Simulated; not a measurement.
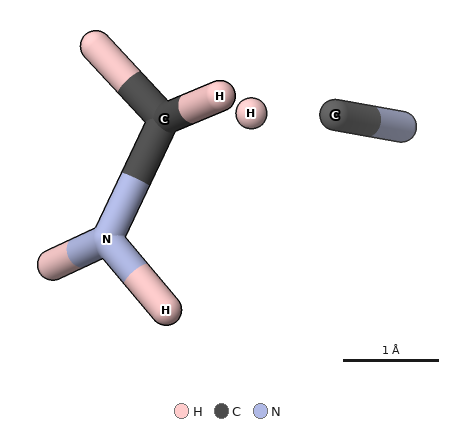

The input geometry (stick view, seen at a tilt).

C2H5N2: geometry relaxation

The run: geometry relaxation of C2H5N2, multiplicity 2. Method and program: UKS PBE/def2-SVP.

The input holds or restrains some coordinates. It belongs to a series of runs on one base structure; here: pulled along the bonds that form and break, towards end A.

Input file
```yaml
crystal:
  periodic: [false, false, false]
  atoms:
    - { symbol: H, position_ang: [-0.7184, 0.3119, 0.2868] }
    - { symbol: C, position_ang: [0.4599, -0.3594, 0.6197] }
    - { symbol: "N", position_ang: [1.2954, -0.5474, -0.4909] }
    - { symbol: C, position_ang: [-1.8757, 0.9647, -0.1359] }
    - { symbol: "N", position_ang: [-2.781, 1.4977, -0.5907] }
    - { symbol: H, position_ang: [0.096, -1.298, 1.0217] }
    - { symbol: H, position_ang: [0.9149, 0.2773, 1.3699] }
    - { symbol: H, position_ang: [1.6943, 0.2986, -0.8697] }
    - { symbol: H, position_ang: [0.9146, -1.1455, -1.2109] }
magnetization:
  spin_polarized: true
  initial_magnetization: 1
basis:
  gaussian: { orbitals: def2-SVP }
hamiltonian:
  xc: pbe
relax:
  f_tol: 0.15
  max_steps: 25
  restrain:
    - { distance: [0, 3], at: 2.37, k: 30.0 }
    - { distance: [1, 0], at: 1.07, k: 30.0 }
```

Machine: 2 threads of AMD EPYC (Zen 3), 24 GiB of memory available, shared host.

Launch command:
```bash
dft run input.yaml --threads 2 --pin off --max-ram 3072MiB --backend cpu --events-out ev --progress --plain --runs-dir out
```

The program's output
```
The last accepted step is kept in [file] (removed where the run ends without a failure and the disk answers)
Engine: dft, x86_64-unknown-linux-gnu
Functional definition: PBE
  parameter kappa = 0.804
  parameter beta = 0.06672455060314922
  exchange = pbe_x(kappa = kappa, mu = beta*pi^2/3)
  correlation = pbe_c(beta = beta)
950 factors; their error is unknown
mean field evaluation 1: about -5113.3512 eV, gradient 4.4e1 eV
mean field evaluation 2: about -5088.1420 eV, gradient 8.1e1 eV
mean field evaluation 4: about -5121.9836 eV, gradient 4.7e0 eV
mean field evaluation 8: about -5122.1067 eV, gradient 1.8e-1 eV
mean field evaluation 16: about -5122.0588 eV, gradient 6.9e-4 eV
mean field -5122.05882190 eV, -188.2321898487 hartree, gradient 4.5e-5 eV, S^2 0.752686; 0 other end points of the search recorded, 0 dependent functions left out
the calculation of the forces begins
reference -5122.05885106 eV, -188.2321909202 hartree; 16, 15 occupied and 65, 66 virtual orbitals, 950 factors
relax step   1: F+E_penalty+E_count = -5122.05882190 eV  Δ(F+E_penalty+E_count) = +0.000e0 eV  max|allowed force component| = 3.934e0 eV/Å  E_restraint = 15.87665947 eV  max|allowed force component, restraints' pulls added| = 3.159e1 eV/Å  Δτ_max = 0.0000 Å  (32 SCF iters, accepted)
  distance H 0 - C 3 = 1.3943 Å
  distance C 1 - H 0 = 1.3964 Å
these checks for a lower state are left out or cut short: starts, cluster_reference, orbital_swaps, neighbouring_geometries, increment
950 factors; their error is unknown
mean field -5121.67911158 eV, -188.2182357519 hartree, gradient 2.3e-5 eV, S^2 0.753099; 0 other end points of the search recorded, 0 dependent functions left out
the calculation of the forces begins
reference -5121.67914118 eV, -188.2182368395 hartree; 16, 15 occupied and 65, 66 virtual orbitals, 950 factors
relax step   2: F+E_penalty+E_count = -5121.67911158 eV  Δ(F+E_penalty+E_count) = +3.797e-1 eV  max|allowed force component| = 6.362e0 eV/Å  E_restraint = 7.10039576 eV  max|allowed force component, restraints' pulls added| = 1.922e1 eV/Å  Δτ_max = 0.1949 Å  (41 SCF iters, accepted)
  distance H 0 - C 3 = 1.6942 Å
  distance C 1 - H 0 = 1.1993 Å
these checks for a lower state are left out or cut short: starts, cluster_reference, orbital_swaps, neighbouring_geometries, increment
950 factors; their error is unknown
mean field evaluation 32: about -5121.2705 eV, gradient 9.0e-5 eV
mean field -5121.27053185 eV, -188.2032207235 hartree, gradient 2.6e-5 eV, S^2 0.752824; 0 other end points of the search recorded, 0 dependent functions left out
the calculation of the forces begins
reference -5121.27056178 eV, -188.2032218237 hartree; 16, 15 occupied and 65, 66 virtual orbitals, 950 factors
relax step   3: F+E_penalty+E_count = -5121.27053185 eV  Δ(F+E_penalty+E_count) = +4.086e-1 eV  max|allowed force component| = 4.319e0 eV/Å  E_restraint = 2.05061424 eV  max|allowed force component, restraints' pulls added| = 5.018e0 eV/Å  Δτ_max = 0.1936 Å  (42 SCF iters, accepted)
  distance H 0 - C 3 = 2.0026 Å
  distance C 1 - H 0 = 1.0283 Å
these checks for a lower state are left out or cut short: starts, cluster_reference, orbital_swaps, neighbouring_geometries, increment
950 factors; their error is unknown
mean field -5121.37335615 eV, -188.2069994470 hartree, gradient 1.2e-5 eV, S^2 0.752802; 0 other end points of the search recorded, 0 dependent functions left out
the calculation of the forces begins
reference -5121.37338628 eV, -188.2070005543 hartree; 16, 15 occupied and 65, 66 virtual orbitals, 950 factors
relax step   4: F+E_penalty+E_count = -5121.37335615 eV  Δ(F+E_penalty+E_count) = -1.028e-1 eV  max|allowed force component| = 2.429e0 eV/Å  E_restraint = 0.24750459 eV  max|allowed force component, restraints' pulls added| = 1.560e0 eV/Å  Δτ_max = 0.1949 Å  (39 SCF iters, accepted)
  distance H 0 - C 3 = 2.2417 Å
  distance C 1 - H 0 = 1.0765 Å
these checks for a lower state are left out or cut short: starts, cluster_reference, orbital_swaps, neighbouring_geometries, increment
950 factors; their error is unknown
mean field -5121.42697503 eV, -188.2089699044 hartree, gradient 1.3e-5 eV, S^2 0.752911; 0 other end points of the search recorded, 0 dependent functions left out
the calculation of the forces begins
reference -5121.42700607 eV, -188.2089710450 hartree; 16, 15 occupied and 65, 66 virtual orbitals, 950 factors
relax step   5: F+E_penalty+E_count = -5121.42697503 eV  Δ(F+E_penalty+E_count) = -5.362e-2 eV  max|allowed force component| = 1.482e0 eV/Å  E_restraint = 0.01416748 eV  max|allowed force component, restraints' pulls added| = 1.220e0 eV/Å  Δτ_max = 0.1910 Å  (43 SCF iters, accepted)
  distance H 0 - C 3 = 2.3570 Å
  distance C 1 - H 0 = 1.0978 Å
these checks for a lower state are left out or cut short: starts, cluster_reference, orbital_swaps, neighbouring_geometries, increment
950 factors; their error is unknown
mean field -5121.37178563 eV, -188.2069417315 hartree, gradient 2.3e-5 eV, S^2 0.752737; 0 other end points of the search recorded, 0 dependent functions left out
the calculation of the forces begins
reference -5121.37181700 eV, -188.2069428844 hartree; 16, 15 occupied and 65, 66 virtual orbitals, 950 factors
relax step   6: F+E_penalty+E_count = -5121.37178563 eV  Δ(F+E_penalty+E_count) = +5.519e-2 eV  max|allowed force component| = 2.006e0 eV/Å  E_restraint = 0.01823975 eV  max|allowed force component, restraints' pulls added| = 1.855e0 eV/Å  Δτ_max = 0.2000 Å  (42 SCF iters, rejected (line search))
  distance H 0 - C 3 = 2.3601 Å
  distance C 1 - H 0 = 1.1034 Å
these checks for a lower state are left out or cut short: starts, cluster_reference, orbital_swaps, neighbouring_geometries, increment
950 factors; their error is unknown
mean field evaluation 64: about -5121.4754 eV, gradient 1.3e-3 eV
mean field -5121.47536351 eV, -188.2107481485 hartree, gradient 1.3e-5 eV, S^2 0.752870; 0 other end points of the search recorded, 0 dependent functions left out
the calculation of the forces begins
reference -5121.47539438 eV, -188.2107492829 hartree; 16, 15 occupied and 65, 66 virtual orbitals, 950 factors
relax step   7: F+E_penalty+E_count = -5121.47536351 eV  Δ(F+E_penalty+E_count) = -4.839e-2 eV  max|allowed force component| = 1.224e0 eV/Å  E_restraint = 0.01960393 eV  max|allowed force component, restraints' pulls added| = 1.158e-1 eV/Å  Δτ_max = 0.1000 Å  (43 SCF iters, accepted)
  distance H 0 - C 3 = 2.3561 Å
  distance C 1 - H 0 = 1.1034 Å
950 factors; their error is unknown
mean field evaluation 96: about -5118.1322 eV, gradient 1.4e1 eV
```

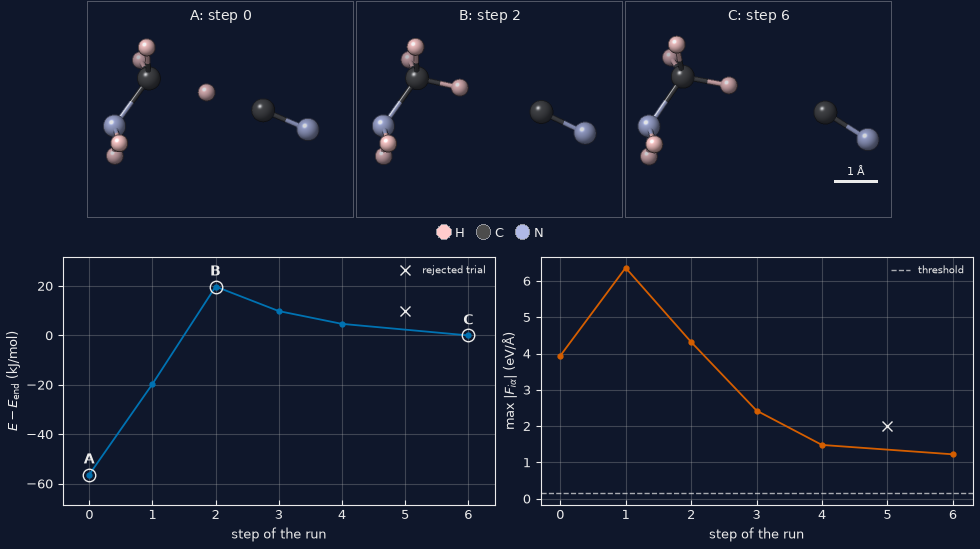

Frames of the restrained relaxation (ball-and-stick view, seen at a tilt) above the curves, on which the letters mark them (the first geometry is step 0 here and step 1 in the log).

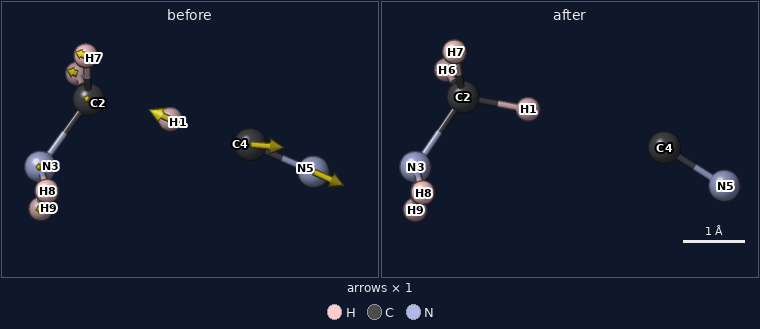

Before (left) and after (right) the restrained relaxation, at one scale (ball-and-stick view, seen at a tilt). The yellow arrows give the displacements, at true length. The energy rises by 56.3 kJ/mol in 6 geometry steps. Largest force component: 3.9 eV/Å at the start, 1.2 eV/Å at the end. The line search rejected the trial step at point 5 (counted from 0) and went back. The largest move after the best rigid fit is that of C4, 0.57 Å. Largest moves by element: C 0.57 Å, N 0.57 Å, H 0.40 Å. Among the contacts that change: H1–C2 1.396 → 1.103 Å, C4–N5 1.145 → 1.183 Å, C2–N3 1.402 → 1.430 Å, C2–H6 1.084 → 1.108 Å. Among the angles that change: H6–C2–H7 113.1° → 108.9°. (Atoms are counted from 1 in the order of the input.)

```
mean field -5121.47536351 eV, -188.2107481485 hartree, gradient 1.7e-5 eV, S^2 0.752870; 4 other end points of the search recorded, 0 dependent functions left out
the calculation of the forces begins
reference -5121.47539438 eV, -188.2107492829 hartree; 16, 15 occupied and 65, 66 virtual orbitals, 950 factors
Total energy: -5121.47539438 eV, -188.2107492829 hartree
Atom 0 at    -0.399274     0.126360     0.452916 Å, force    -1.223770     0.692605    -0.307465 eV/Å
Atom 1 at     0.543134    -0.409106     0.659158 Å, force     0.943525    -0.512490     0.071202 eV/Å
Atom 2 at     1.370637    -0.581355    -0.494738 Å, force    -0.073654     0.026225     0.054590 eV/Å
Atom 3 at    -2.378494     1.231159    -0.189827 Å, force     0.402967    -0.220611     0.113855 eV/Å
Atom 4 at    -3.222798     1.762635    -0.825511 Å, force    -0.038828     0.019216     0.000806 eV/Å
Atom 5 at     0.257286    -1.391286     1.083847 Å, force    -0.021434    -0.024333     0.012382 eV/Å
Atom 6 at     1.073834     0.176467     1.434985 Å, force     0.003274     0.029338     0.026736 eV/Å
Atom 7 at     1.762243     0.277456    -0.894544 Å, force    -0.007164    -0.024615     0.008556 eV/Å
Atom 8 at     0.993432    -1.192431    -1.226287 Å, force     0.015084     0.014664     0.019339 eV/Å
Dipole moment:     1.116022    -0.556051     0.036884 e Å
```

Trajectory as extended XYZ (Å, eV, eV/Å), 7 frames, from step=1 to step=7
```
9
Properties=species:S:1:pos:R:3:forces:R:3 step=1 energy=-5122.05882
H    -0.7184    0.3119    0.2868   -0.9697   0.5361  -0.3503
C     0.4599   -0.3594    0.6197    0.7361  -0.1823  -0.8249
N     1.2954   -0.5474   -0.4909   -0.5203   0.0248   0.8411
C    -1.8757    0.9647   -0.1359    3.9344  -2.2766   1.8468
N    -2.7810    1.4977   -0.5907   -3.1023   1.8196  -1.5366
H     0.0960   -1.2980    1.0217   -0.4671  -0.6053   0.3122
H     0.9149    0.2773    1.3699    0.1419   0.5642   0.5701
H     1.6943    0.2986   -0.8697    0.3594   0.5237  -0.3405
H     0.9146   -1.1455   -1.2109   -0.1125  -0.4041  -0.5180
9
Properties=species:S:1:pos:R:3:forces:R:3 step=2 energy=-5121.67911
H    -0.5567    0.2204    0.3456   -0.9153   0.5342  -0.3723
C     0.4586   -0.3578    0.6162    0.1763  -0.0451  -0.2070
N     1.2923   -0.5464   -0.4889   -0.0333  -0.0481   0.1842
C    -1.9650    1.0140   -0.1615    6.3619  -3.7454   3.2584
N    -2.8470    1.5363   -0.6226   -5.8199   3.4434  -3.0346
H     0.0916   -1.3019    1.0236   -0.1674  -0.4415   0.2937
H     0.9151    0.2820    1.3738    0.1885   0.2579   0.4446
H     1.6971    0.3019   -0.8719    0.2404   0.2939  -0.2326
H     0.9142   -1.1486   -1.2143   -0.0311  -0.2493  -0.3344
9
Properties=species:S:1:pos:R:3:forces:R:3 step=3 energy=-5121.27053
H    -0.3945    0.1300    0.4006   -4.3189   2.5040  -1.3102
C     0.4765   -0.3686    0.6244    2.8042  -1.6899   1.0217
N     1.2987   -0.5495   -0.4901    0.4904  -0.1820  -0.3475
C    -2.0671    1.0680   -0.1766    4.1874  -2.4973   2.3337
N    -2.9473    1.5960   -0.6768   -3.8778   2.3239  -2.1980
H     0.0956   -1.3099    1.0306    0.1434  -0.4976   0.3596
H     0.9225    0.2807    1.3822    0.4194   0.0300   0.4830
H     1.7005    0.3045   -0.8756    0.1310   0.1178  -0.1536
H     0.9150   -1.1513   -1.2188    0.0208  -0.1087  -0.1887
9
Properties=species:S:1:pos:R:3:forces:R:3 step=4 energy=-5121.37336
H    -0.3477    0.1068    0.4269   -2.4291   1.3867  -0.6744
C     0.5623   -0.4196    0.6582    0.4127  -0.3203   0.3822
N     1.3450   -0.5715   -0.4978    0.5037  -0.2065  -0.2437
C    -2.2335    1.1532   -0.1848    1.6777  -1.0006   0.9572
N    -3.0945    1.6855   -0.7678   -1.2509   0.7672  -0.8193
H     0.1450   -1.3565    1.0596    0.4355  -0.3423   0.2419
H     0.9855    0.2558    1.4170    0.5062  -0.2445   0.2799
H     1.7120    0.3018   -0.8847    0.0754  -0.0067  -0.0681
H     0.9258   -1.1555   -1.2266    0.0688  -0.0330  -0.0556
9
Properties=species:S:1:pos:R:3:forces:R:3 step=5 energy=-5121.42698
H    -0.3689    0.1258    0.4332   -1.4820   0.8215  -0.3109
C     0.5610   -0.4160    0.6504    0.3788  -0.3106   0.6453
N     1.3669   -0.5825   -0.4979    0.2791  -0.0809  -0.2742
C    -2.3918    1.2132   -0.0964   -0.7131   0.5669  -1.1323
N    -3.1446    1.7288   -0.8778    1.1013  -0.7676   1.2077
H     0.2159   -1.3830    1.0758    0.2229   0.0231  -0.0079
H     1.0533    0.2023    1.4329    0.1101  -0.2095  -0.0692
H     1.7472    0.2846   -0.8897    0.0393  -0.0387  -0.0374
H     0.9610   -1.1733   -1.2304    0.0635  -0.0041  -0.0212
9
Properties=species:S:1:pos:R:3:forces:R:3 step=6 energy=-5121.37179 accepted=F
H    -0.4286    0.1330    0.5337   -1.0288   0.5839  -0.2158
C     0.5162   -0.4059    0.7197    2.0063  -0.6932  -1.6855
N     1.3355   -0.5580   -0.5176   -0.6178   0.0731   1.1363
C    -2.3447    1.2383   -0.2892   -0.3180   0.1775  -0.1834
N    -3.2635    1.7739   -0.8250    0.6105  -0.3526   0.3462
H     0.3031   -1.4155    1.1101   -0.2216  -0.0678   0.0455
H     1.1247    0.1345    1.4642   -0.0902   0.2074   0.1080
H     1.7608    0.2750   -0.9352   -0.1018   0.1679   0.2593
H     0.9964   -1.1755   -1.2607   -0.2386  -0.0963   0.1894
9
Properties=species:S:1:pos:R:3:forces:R:3 step=7 energy=-5121.47536
H    -0.3993    0.1264    0.4529   -1.2238   0.6926  -0.3075
C     0.5431   -0.4091    0.6592    0.9435  -0.5125   0.0712
N     1.3706   -0.5814   -0.4947   -0.0737   0.0262   0.0546
C    -2.3785    1.2312   -0.1898    0.4030  -0.2206   0.1139
N    -3.2228    1.7626   -0.8255   -0.0388   0.0192   0.0008
H     0.2573   -1.3913    1.0838   -0.0214  -0.0243   0.0124
H     1.0738    0.1765    1.4350    0.0033   0.0293   0.0267
H     1.7622    0.2775   -0.8945   -0.0072  -0.0246   0.0086
H     0.9934   -1.1924   -1.2263    0.0151   0.0147   0.0193
```

Key numbers

| quantity | value |
| --- | --- |
| outcome | converged under the restraints of the input |
| total energy | −5121.4754 eV |
| mean-field energy | −5121.4754 eV |
| ⟨S²⟩ | 0.753 |
| largest force (length of the vector) at the end, held atoms and coordinates included | 1.439 eV/Å |
| wall time | 11 s (CPU time 21 s) |
| peak memory | 0.19 GiB |
